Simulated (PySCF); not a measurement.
## Excited-state calculation, with input and output: C₂F₂S

The run: excited-state calculation of C₂F₂S, SMILES FC(F)=C=S. Method and program: TDDFT PBE0/aug-cc-pVDZ, vertical, gas phase, core orbitals frozen in the response (PySCF 2.14.0).

The geometry comes from this level: GFN2-xTB. It belongs to a series of runs on one base structure; here: PBE0/aug-cc-pVDZ; 1 states; aux def2-qzvpp-jkfit.

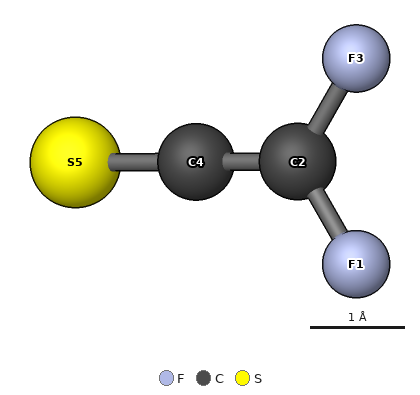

The structure as given in the input (ball-and-stick view, seen at a tilt; atoms are numbered from 1 in the order of the input). Bond lengths as drawn: C–C 1.31 Å, C–F 1.34 Å and C–S 1.55 Å.

Input file
```
{"job": {"kind": "uv", "xc": "PBE0", "basis": "aug-cc-pVDZ", "nstates": 1, "ntriplets": 5, "tda": false, "scf": {"aux": "def2-qzvpp-jkfit"}}, "charge": 0, "multiplicity": 1}
F     -1.156518    -1.122637     0.513843
C     -0.491833    -0.008458     0.194796
F     -1.228284     1.079200     0.438622
C      0.721381     0.014382    -0.292673
S      2.163875     0.040365    -0.871773
```

The first line tells a small driver script what to run in PySCF; the rest is the geometry in Å.

Machine: 1 CPU thread, shared host.

Launched with:
```bash
OMP_NUM_THREADS=1 python <driver script> task.json out
```

Output
```
final grid: 57376 points
cycle   1  E = -673.5633360023  dE =  9.041e-01  |g| = 5.620e-01  |ddm| = 4.858e+00
cycle   2  E = -673.4584925376  dE =  1.048e-01  |g| = 9.181e-01  |ddm| = 2.032e+00
cycle   3  E = -673.6171105664  dE = -1.586e-01  |g| = 1.279e-01  |ddm| = 1.429e+00
cycle   4  E = -673.6213234568  dE = -4.213e-03  |g| = 5.736e-02  |ddm| = 3.068e-01
cycle   5  E = -673.6222400890  dE = -9.166e-04  |g| = 6.829e-03  |ddm| = 9.970e-02
cycle   6  E = -673.6222476334  dE = -7.544e-06  |g| = 5.084e-03  |ddm| = 2.217e-02
cycle   7  E = -673.6222539306  dE = -6.297e-06  |g| = 3.295e-04  |ddm| = 8.047e-03
cycle   8  E = -673.6222539610  dE = -3.036e-08  |g| = 9.318e-05  |ddm| = 1.166e-03
cycle   9  E = -673.6222539637  dE = -2.781e-09  |g| = 1.933e-05  |ddm| = 2.762e-04
cycle  10  E = -673.6222539639  dE = -1.287e-10  |g| = 4.658e-06  |ddm| = 4.499e-05
converged SCF energy = -673.6222539639

Static polarisability (au): isotropic 47.662, principal 31.828 34.389 76.768

Singlet excitations
state   eV       nm        f      main configurations
  1   1.3617    910.5   0.00000   H->L 1.00

Triplet excitations (Tamm-Dancoff, eV): 0.8737 3.4494 4.2095 4.3691 5.6055
```

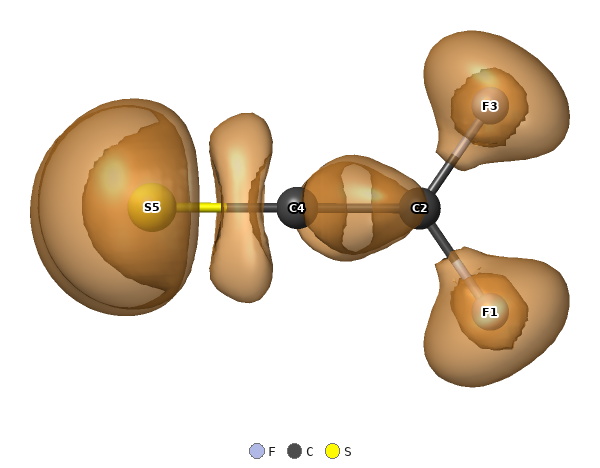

Isosurface of the ELF at 0.75 (orange), seen face on. Core shells and regions of very low density are left out. Profiles from the grid: C–C (1.31 Å): the ELF peaks at about 0.90 between the atoms; a double or triple bond.

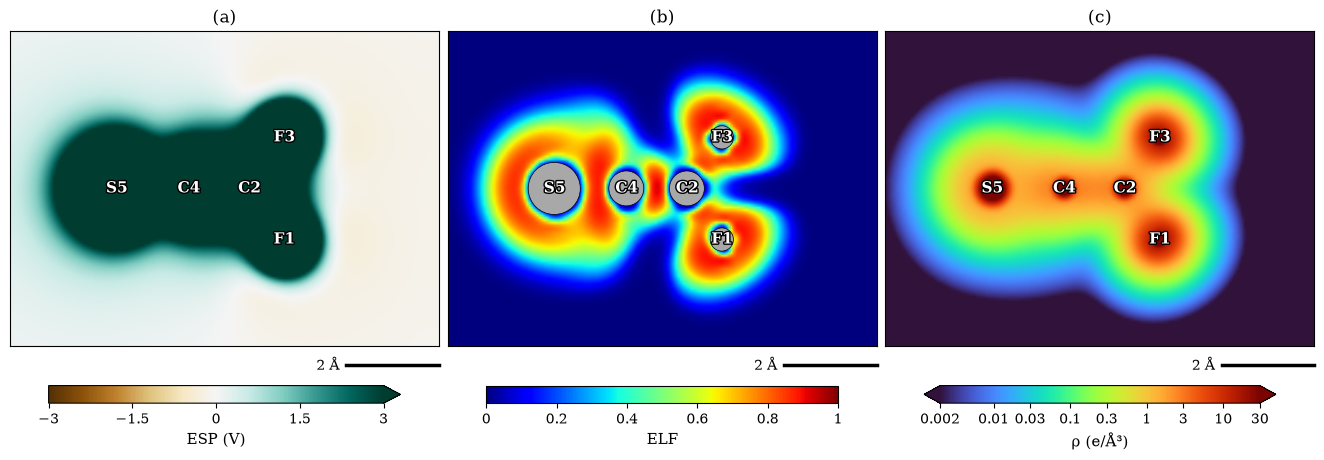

(a) molecular electrostatic potential; (b) ELF; (c) electron density on the molecular plane. Grey discs, where drawn, cover atomic cores. The section cuts through F, C and S sites. C–S (1.55 Å): ρ is about 1.7 e/Å³ halfway; the ELF peaks at about 0.90 between the atoms (a covalent bond).

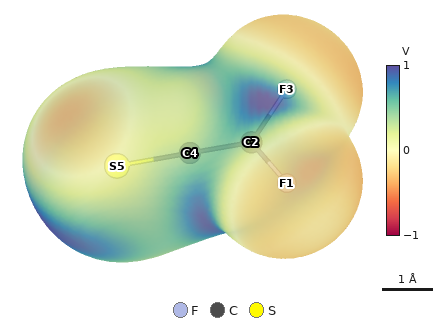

The molecular electrostatic potential painted on the density surface at 0.002 e/bohr³, seen at a tilt; red is negative and blue positive. Its dipole moment is 0.88 D.

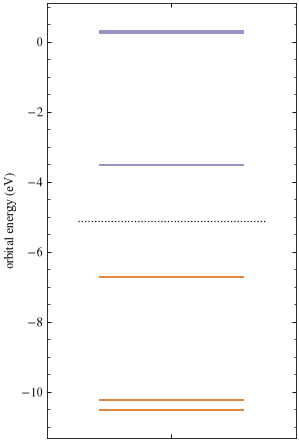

Orbital energies near the frontier; the dotted line parts filled from empty levels, and levels within 0.02 eV of each other stand side by side. Highest filled −6.73 eV, lowest empty −3.53 eV, 3.20 eV apart.

Results in brief

```csv
quantity,value
outcome,converged
total energy,−673.622254 hartree
HOMO,−6.73 eV
LUMO,−3.53 eV
dipole moment,0.88 D
mean polarisability,47.66 a.u.
lowest singlet excitation,1.36 eV
wall time,5 s
peak memory,0.5 GiB
```

Remarks

Settings chosen away from the usual ones: PBE0/aug-cc-pVDZ; 1 states; aux def2-qzvpp-jkfit.

Hardware used: one thread of AMD EPYC 9R14. The machine was shared with other jobs.
